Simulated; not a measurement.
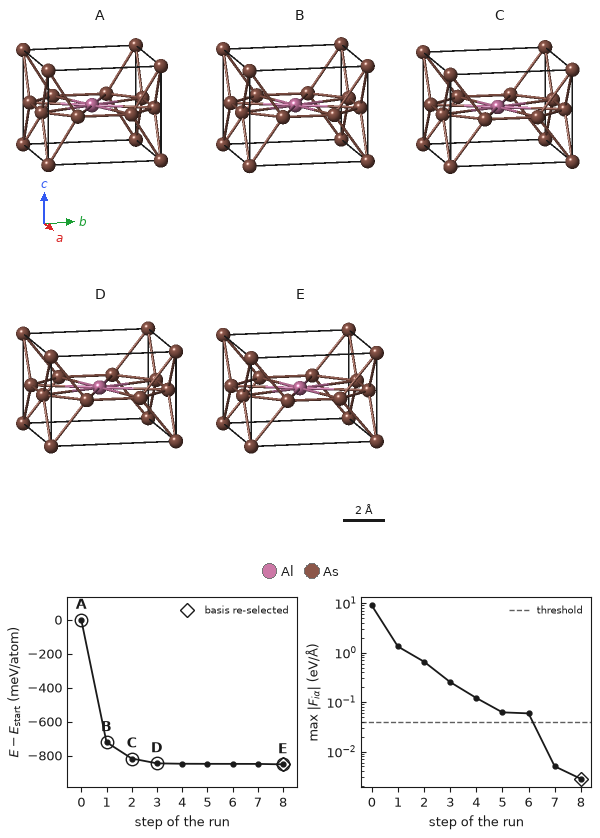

Frames of a relaxation of crystalline AlAs$_{5}$ (a generated structure, set up in P4/mmm) (coarse preliminary run), marked on the history of the run. The picture is a ball-and-stick view of the cell of the calculation, seen slightly off an axis.

Theory: DFT PBE, scalar-relativistic, plane waves, PAW.

Input file:
```yaml
crystal:
  lattice:
    - [5.65274163, 0.0, 0.0]
    - [0.0, 5.65274163, 0.0]
    - [0.0, 0.0, 4.70548547]
  atoms:
    - { symbol: Al, position: [0.5, 0.5, 0.5] }
    - { symbol: As, position: [0.26195313, 0.0, 0.5] }
    - { symbol: As, position: [0.73804687, 0.0, 0.5] }
    - { symbol: As, position: [0.0, 0.26195313, 0.5] }
    - { symbol: As, position: [0.0, 0.73804687, 0.5] }
    - { symbol: As, position: [0.0, 0.0, 0.0] }
basis:
  ecutwfc: 420
kpoints:
  mp_grid: { grid: [4, 4, 4] }
hamiltonian:
  xc: pbe
scf:
  occupations: { method: gaussian, width: 0.1 }
  lower_state_search: "off"
output:
  forces: true
  stress: true
  eigenvalues: true
relax:
  adjacent_minimum: "off"
  f_tol: 0.04
  max_steps: 70
  cell: { stress_tol: 0.4 }
```

Run as
```bash
dft run input.yaml --threads 1 --pin off --max-ram 2560MiB --backend cpu --events-out ev --progress --plain --runs-dir out
```

Q: Describe the path.

A: Over 7 accepted moves (8 points after the start) the energy falls by 851 meV per atom. Largest force component: 9 eV/Å at the start, 0.0028 eV/Å at the end. Pressure: 26.78 GPa at the start and 0.14 GPa at the end. The SCF was repeated once at an unchanged geometry on a basis and grid sized afresh for the cell, which shifted the energy by 2.6 meV per atom at most. The largest moves relative to the cell, 0.18 Å, are those of As2, As3, As4 and As5. As2 goes along +a. Al stays in place. Cell: a = b 5.653 → 6.301 Å (+11.5 %), c 4.705 → 4.405 Å (−6.4 %). Volume +16.3 %. Some distances before and after: As2–As3 2.962 → 3.666 Å, As2–As4 2.094 → 2.592 Å, Al1–As2 3.130 → 3.415 Å, As2–As6 2.780 → 2.866 Å. Among the angles between lasting bonds that change: As6–As2–As6 115.6° → 100.5°, As3–As2–As6 122.2° → 129.8°, As4–As2–As6 67.9° → 63.1°. The space group stays P4/mmm (No. 123). The run took 38 s on 1 thread of Intel(R) Xeon(R) 6975P-C (Granite Rapids), with other jobs on the host, peak memory 0.53 GiB. Energy changes below include the shifts from bases selected anew. From step 0 to 1: As atoms move most (0.13 Å), volume +10.9 %, energy −721 meV per atom. From step 1 to 2: volume +3.2 %, energy −96.0 meV per atom. From step 2 to 3: volume +2.1 %, energy −28.5 meV per atom. From step 3 to 8: As atoms move most (0.03 Å), volume −0.4 %, energy −5.9 meV per atom.

| step | E − E(0), meV/atom | largest force component, eV/Å | pressure, GPa | volume, Å³/atom | note |
| --- | --- | --- | --- | --- | --- |
| 0 | 0.00 | 8.9865 | 26.78 | 25.059 |  |
| 1 | -720.98 | 1.3297 | 6.95 | 27.779 |  |
| 2 | -817.02 | 0.6560 | 3.09 | 28.673 |  |
| 3 | -845.55 | 0.2543 | 0.78 | 29.263 |  |
| 4 | -847.94 | 0.1213 | 0.11 | 29.468 |  |
| 5 | -848.46 | 0.0621 | -0.10 | 29.432 |  |
| 6 | -848.68 | 0.0592 | 0.04 | 29.025 |  |
| 7 | -848.90 | 0.0050 | -0.01 | 29.151 |  |
| 8 | -851.47 | 0.0028 | 0.14 | 29.151 | same geometry, new basis |
